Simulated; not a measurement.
# Plane spacings at the Sr(100) surface

A slab of four planes of Sr, cut to show its Sr(100) face. The atoms were relaxed with PBE. Deeper planes are drawn paler.

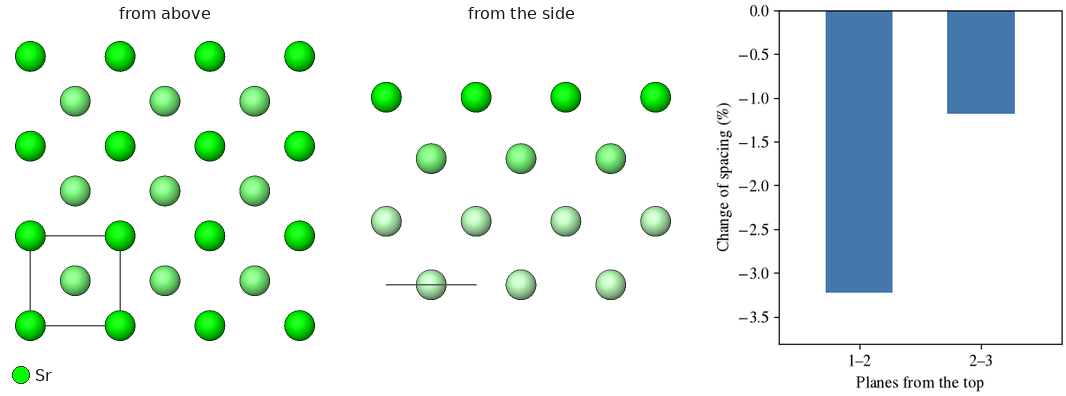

Before relaxing, all planes stood 3.040 Å apart, as in the crystal. The two lowest planes were held in place. The outermost spacing shrinks to 2.942 Å, by 3.2 %, and the one below it shrinks by 1.2 %. A surface atom has eight nearest neighbours, an atom inside the crystal twelve. On many metal surfaces this lack draws the outermost plane inward. The slab is thin and keeps the crystal's measured lattice constant in the plane, not the one that PBE would give, so the percentages describe this slab better than a thick crystal.

Cost of the run (relaxation of atoms, PBE, Sr, 4 atoms, k-mesh 7×7×1, cutoff 420 eV): 10 s of wall time on 4 threads of Arm Neoverse V1, shared host.
